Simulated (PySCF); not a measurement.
Single-point calculation of AlH2BrO2

- system: AlH2BrO2, multiplicity 3
- method: PBE/def2-SVP, UKS (PySCF 2.14.0)

The run did not end well. The geometry is that of the parent species in another charge or spin state. The geometry comes from this level: PBE0-D4/def2-TZVP.

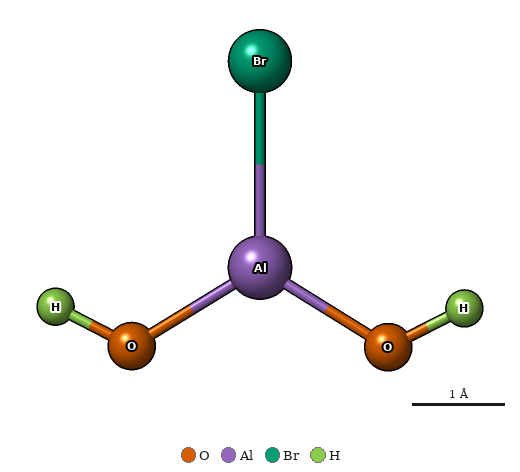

**Figure 1.** The structure as given in the input (ball-and-stick view, seen at a tilt). Sticks mark near contacts.

**What the run reported**

- outcome: stopped at the time limit
- basis functions: 88
- hardware: 1 thread of Arm Neoverse V2, 24 GiB of memory available, shared host
- wall time: 3.8 min
- peak memory: 0.64 GiB

The run was cut off by its time limit, so the output is incomplete.

**Input file (run.py)**
```python
from pyscf import gto, dft

mol = gto.Mole()
mol.atom = '''
O     -0.151556     2.685490    -1.558835
Al    -0.056125    -0.101100    -0.040818
O      2.097785    -0.481502     2.260112
Br    -2.741615    -3.239746    -1.062026
H     -1.326777     3.031121    -2.885423
H      2.257467    -2.015204     3.199873
'''
mol.max_memory = 1860
mol.charge = 0
mol.basis = 'def2-svp'
mol.verbose = 3
mol.spin = 2
mol.unit = 'bohr'
mol.build()

mf = dft.UKS(mol)
mf.xc = 'pbe'
mf.conv_tol = 1e-10
mf.grids.level = 5
mf.kernel()
if not mf.converged:
    mf = mf.newton().run(mf.mo_coeff, mf.mo_occ)

e_final = mf.e_tot
print(f'total energy: {e_final:.8f} hartree')
```

Launch command:
```bash
OMP_NUM_THREADS=1 python run.py
```

**The program's output**
```
WARN: HOMO -0.094882251691085 >= LUMO -0.316974539827121

WARN: HOMO 0.0386071153070962 >= LUMO 0.0356905830282486

WARN: HOMO -0.0583472607410935 >= LUMO -0.257303681185235

WARN: HOMO -0.0874850395457067 >= LUMO -0.255370998400984

WARN: HOMO -0.0799618724386311 >= LUMO -0.278589987815117

WARN: HOMO -0.0741835447996255 >= LUMO -0.272679635788815

WARN: HOMO -0.0745894581868098 >= LUMO -0.277744317511795

WARN: HOMO -0.0743166710569017 >= LUMO -0.278408886025821

WARN: HOMO -0.0730909825522126 >= LUMO -0.281299255213691

WARN: HOMO -0.0732025918046859 >= LUMO -0.281530762533131

WARN: HOMO -0.0744315581462169 >= LUMO -0.280435443969062

WARN: HOMO -0.0756065036878999 >= LUMO -0.284167396066745

WARN: HOMO -0.0779265290488129 >= LUMO -0.282457378469799

WARN: HOMO -0.075918681423421 >= LUMO -0.28222583781268

WARN: HOMO -0.07505856786916 >= LUMO -0.282581396825729

WARN: HOMO -0.0739474574158474 >= LUMO -0.282081861362646

WARN: HOMO -0.0754608831446308 >= LUMO -0.28267643712673

WARN: HOMO -0.0752082244518975 >= LUMO -0.278318618270878

WARN: HOMO -0.0760207243871642 >= LUMO -0.274022426014655

WARN: HOMO -0.0771756024674319 >= LUMO -0.271564383104206

WARN: HOMO -0.0773035212781581 >= LUMO -0.283978162642442

WARN: HOMO -0.0738145292884198 >= LUMO -0.281799117456399

WARN: HOMO -0.073946709306854 >= LUMO -0.278206104020268

WARN: HOMO -0.0752742744774624 >= LUMO -0.279788280318716

WARN: HOMO -0.0730036494980757 >= LUMO -0.279024421948817

WARN: HOMO -0.0770462508629448 >= LUMO -0.27820637345979

WARN: HOMO -0.075266825146417 >= LUMO -0.281972636650193

WARN: HOMO -0.0753578827334107 >= LUMO -0.280700589171672

WARN: HOMO -0.0746922510225279 >= LUMO -0.282642851172263

WARN: HOMO -0.0753678371702753 >= LUMO -0.283680484927266

WARN: HOMO -0.0738450416986534 >= LUMO -0.276425886814046

WARN: HOMO -0.075113440013542 >= LUMO -0.28062432853212

WARN: HOMO -0.0762283023266637 >= LUMO -0.280748523544101

WARN: HOMO -0.0765667398868115 >= LUMO -0.280962767588885

WARN: HOMO -0.0760709721552248 >= LUMO -0.281738326243201

WARN: HOMO -0.0763068581376625 >= LUMO -0.283534655347872

WARN: HOMO -0.0760986218131516 >= LUMO -0.282960591415053

WARN: HOMO -0.0761037024672149 >= LUMO -0.284610642056087

WARN: HOMO -0.0752090302599191 >= LUMO -0.283895442442888

WARN: HOMO -0.0753157120348691 >= LUMO -0.283540014362891

WARN: HOMO -0.0752267453146098 >= LUMO -0.283522959378527

WARN: HOMO -0.0754663885329494 >= LUMO -0.283483467077511

WARN: HOMO -0.0755198720290045 >= LUMO -0.283297311135964

WARN: HOMO -0.0754878143993056 >= LUMO -0.283261218422035

WARN: HOMO -0.0755331698392077 >= LUMO -0.28342419247308

WARN: HOMO -0.0758693202198275 >= LUMO -0.283200975800007

WARN: HOMO -0.0759333085554528 >= LUMO -0.283427832800214

WARN: HOMO -0.0749177137392598 >= LUMO -0.28356562057387

WARN: HOMO -0.0752826743201833 >= LUMO -0.283776959953314

WARN: HOMO -0.0754840398053771 >= LUMO -0.283652379852323

SCF not converged.
SCF energy = -2967.00756866864 after 50 cycles  <S^2> = 2.0017171  2S+1 = 3.0011445

WARN: HOMO -0.071577937279815 >= LUMO -0.253064497753964
```
